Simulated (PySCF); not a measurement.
# C₄H₁₀BN₃O (SMILES [H]/N=C\C(C)=C/OB(N)N): what the fields show

The calculation's input:

```
{"job": {"kind": "nmr", "xc": "PBE0", "basis": "pcSseg-1"}, "charge": 0, "multiplicity": 1}
C     -2.585643    -1.287756     0.082092
C     -1.577104    -0.221745    -0.240077
C     -2.115876     1.084921    -0.606402
N     -1.512596     2.147931    -0.923320
C     -0.260706    -0.496787    -0.181473
O      0.703672     0.382062    -0.478805
B      2.059087     0.220939    -0.223191
N      2.896669     1.174685    -0.827208
N      2.578875    -0.806774     0.590096
H     -3.237220    -1.462608    -0.773665
H     -3.211501    -0.974309     0.917265
H     -2.099918    -2.224555     0.344585
H     -3.203776     1.144437    -0.604021
H     -0.497461     2.061053    -0.917378
H      0.061677    -1.499030     0.099232
H      2.531746     1.904430    -1.409502
H      3.890233     1.209675    -0.704463
H      3.556426    -0.888050     0.794189
H      2.013613    -1.459269     1.100078
```

Command:

```sh
OMP_NUM_THREADS=1 python probes_run.py task.json out
```

Geometry: GFN2-xTB.

All numbers below come from PBE0/pcSseg-1, SCF density, gas phase, non-relativistic (PySCF 2.14.0).

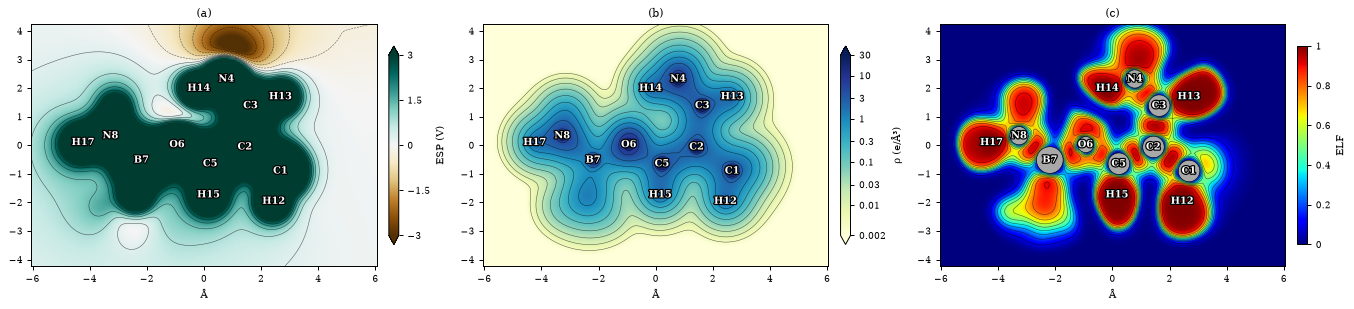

Figure 1. (a) electrostatic potential; (b) electron density; (c) electron localisation function on the plane of atoms C2, C1 and H12. Grey discs cover the atomic cores in the ELF map.

### What do the fields say about this system?

- Atoms in the plane: C, N, O, B and H.
- C–N (1.26 Å): ρ at the midpoint is about 2.8 e/Å³; the ELF peaks at about 0.90 between the atoms; a multiple bond.
- C–O (1.34 Å): the density is about 2.4 e/Å³ at the midpoint; the ELF peaks at about 0.90 between the atoms: a shared but strongly polarised pair.
- C–C (1.35 Å): ρ at the midpoint is about 2.2 e/Å³; the ELF peaks at about 0.95 between the atoms, as expected for localised, covalent bonding.
- B–O (1.39 Å): the density is about 1.9 e/Å³ at the midpoint; the ELF peaks at about 0.90 between the atoms; a polar covalent bond.
- B–N (1.41 Å): the density is about 1.9 e/Å³ at the midpoint; the ELF peaks at about 0.95 between the atoms: a polar covalent bond.
- The ELF also peaks beside N4, away from the bonds: lone-pair regions.
- In this plane, outside the dense part of the molecule, the potential is most negative (−3.5 V) near N4.

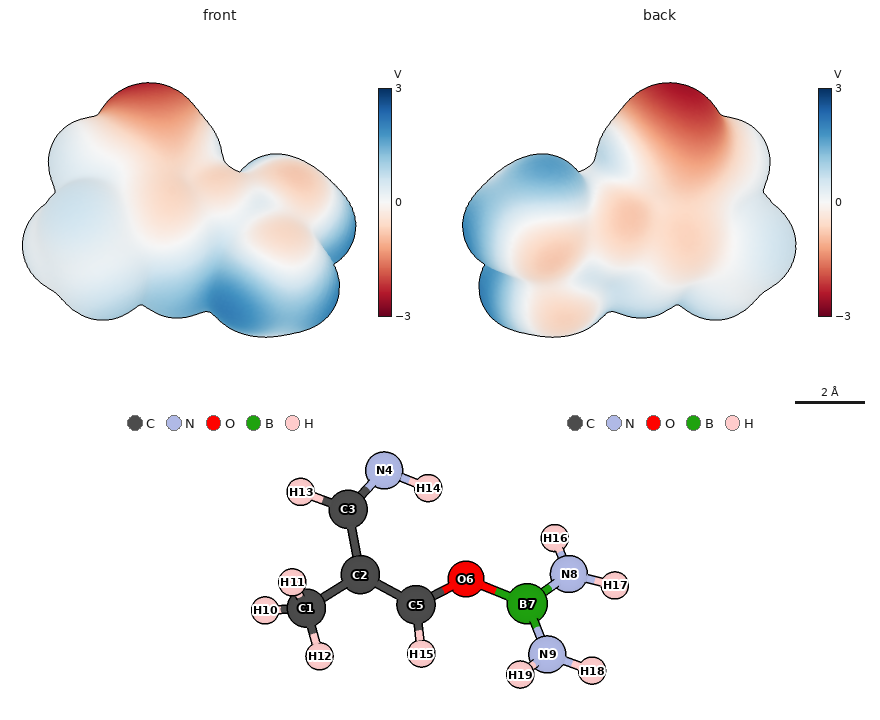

Figure 2. The electrostatic potential painted on the density surface at 0.002 e/bohr³, seen from the front and from behind; red is negative and blue positive. The bare structure is drawn below in the same view.

### Describe the electrostatic potential map.

The most negative region (about −2.4 V) lies over N4, the most positive (about +2.0 V) over H18 and H19. N4 is a likely acceptor of a hydrogen bond.

### How polar is the molecule by this calculation?

Its dipole moment is 4.85 D.

Timing: the PBE0/pcSseg-1 NMR shielding run behind this (19 atoms in its input) needed 37 s on one thread of Arm Neoverse V2, with a peak memory of 0.9 GiB. The host was shared, so the time is rough.
